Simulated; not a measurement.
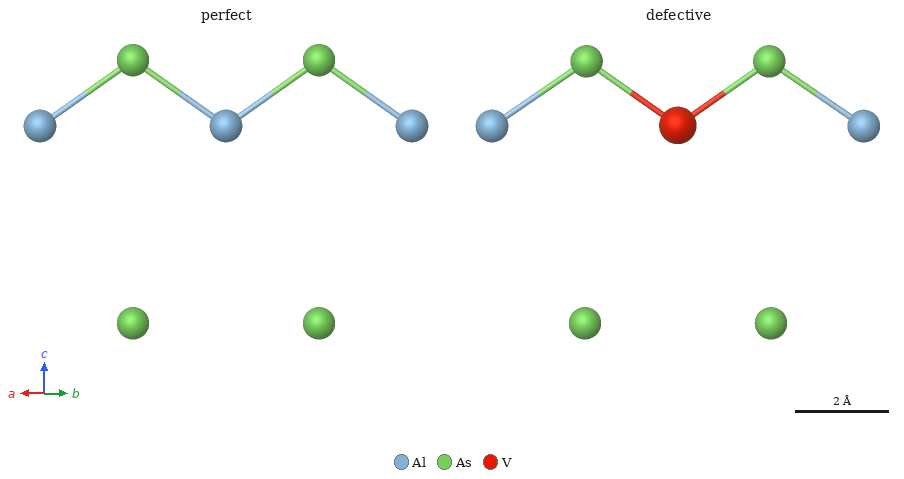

Left: perfect AlAs. Right: the same region with one point defect, after relaxing the atoms in a supercell of 64 sites. A ball-and-stick model of the atoms within 5.4 Å of one point, in a slice 3.4 Å thick across the line of sight, seen along [110].

The calculation used an electronic-structure code, DFT, PBEsol, PAW, plane waves. Set-up: plane-wave cutoff 420 eV; k-point mesh 1 × 1 × 1; mesh shifted by (0.25, 0.25, 0.25); no spin polarisation. Fermi-Dirac smearing of 0.01 eV. The axes drawn are those of the host's conventional cell.

Q: What kind of defect was made?

A: An aluminium atom is replaced by vanadium.

The charge state of the cell is 0.

Q: What does the relaxation do around it?

A: In the host the Al atom has 4 As at 2.46 Å; the V atom ends with 4 As at 2.41 Å. Of the host's atoms, an arsenic atom moves furthest from its site, by 0.06 Å.

Cost: the PBEsol relaxation behind this (64 atoms in its input) took 6.8 s (wall time) on one NVIDIA GB300 GPU, with 8 threads of Arm Neoverse V2. The machine was shared, and the program was a development build.
